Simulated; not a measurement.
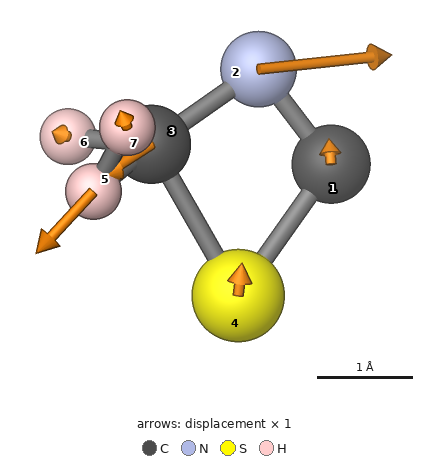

This is a relaxation of C₂H₃NS. The starting structure is drawn; orange arrows show the displacements, at their true length. The two geometries are superimposed by the best rigid fit.

Style: ball-and-stick. Shown at a tilt.



Level of theory: RKS PBE-D4/def2-SVP. Settings: force threshold 0.03 eV/Å; at most 250 steps.

**Which element moves most?**

Nitrogen: up to 1.59 Å, against 0.90 Å for hydrogen.

**Describe the change and its energy.**

Over 15 accepted moves (16 points after the start) the energy falls by 779.0 kJ/mol. Largest force component: 5.3 eV/Å at the start, 0.012 eV/Å at the end. The line search rejected the trial step at point 7 of the run, counted from 0. The largest move after the best rigid fit is that of N2, 1.59 Å. By element the largest moves are N 1.59 Å, H 0.90 Å, C 0.77 Å, S 0.37 Å. Some distances before and after: N2–C3 1.452 → 3.702 Å, H5–H7 0.831 → 1.809 Å, C1–C3 2.023 → 2.712 Å, N2–S4 2.402 → 2.873 Å. Bonds break, among them: N2–C3 (1.45 → 3.70 Å). Bond angles that change, for instance: N2–C1–S4 103.9° → 177.3°, H5–C3–H7 45.4° → 109.7°, C1–S4–C3 68.3° → 100.3°.

The run behind this (7 atoms in its input) took 20 s (wall time) on 2 threads of Arm Neoverse V1. Command: `dft run in.yaml --threads 2 --pin off --events-out ev --progress --plain --max-ram 4352MiB`. The host was shared with other jobs. The program was a development build.
